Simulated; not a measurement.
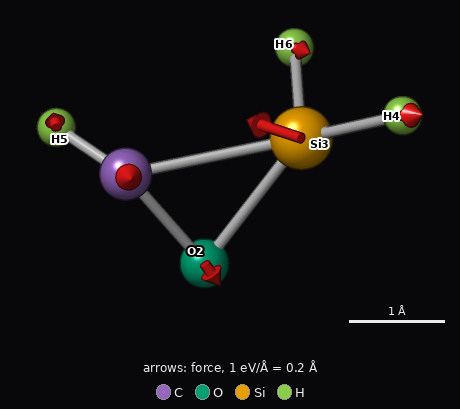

Starting geometry of CH$_{3}$OSi (charge −1) with the computed forces as red arrows. The picture is a ball-and-stick view, seen from a free direction.

Theory: RKS PBE-D4/def2-SVPD.

Input file:
```yaml
crystal:
  periodic: [false, false, false]
  atoms:
    - {symbol: C, position_ang: [0.017681, -0.183698, -0.613110]}
    - {symbol: O, position_ang: [-0.985418, -0.563167, 0.324721]}
    - {symbol: Si, position_ang: [-0.369326, 1.029366, 0.782687]}
    - {symbol: H, position_ang: [-0.803455, 2.375225, 0.911511]}
    - {symbol: H, position_ang: [0.900402, -0.833172, -0.595040]}
    - {symbol: H, position_ang: [0.798238, 0.587610, 1.732131]}
basis:
  gaussian: {orbitals: def2-SVPD}
total_charge: -1
hamiltonian: {xc: pbe, dispersion: d4}
relax: {f_tol: 0.03, max_steps: 250}
```

Command:
```bash
dft run in.yaml --threads 2 --pin off --events-out ev --progress --plain --max-ram 4352MiB
```

Q: What follows when this structure is relaxed?

A: It isn't relaxed: the largest force vector, on Si3, is 4.39 eV/Å. The final displacements follow the starting forces only in part (cosine between the two patterns 0.47). The largest move after the best rigid fit is that of H6, 0.38 Å. Largest moves by element: H 0.38 Å, Si 0.35 Å, C 0.21 Å, O 0.13 Å. Some distances before and after: C1–O2 1.425 → 1.591 Å, Si3–H4 1.420 → 1.523 Å, O2–Si3 1.768 → 1.722 Å, C1–Si3 1.889 → 1.847 Å. Among the angles between lasting bonds that change: C1–Si3–H6 96.5° → 131.9°, O2–Si3–H4 140.4° → 115.7°, Si3–C1–H5 122.2° → 106.4°. The energy falls by 99.7 kJ/mol in 7 accepted moves (8 points after the start). The largest force component goes from 3.4 to 0.028 eV/Å. The line search rejected the trial step at point 5 of the run, counted from 0. The run took 9 s on 2 threads of Arm Neoverse V2, on a shared host.
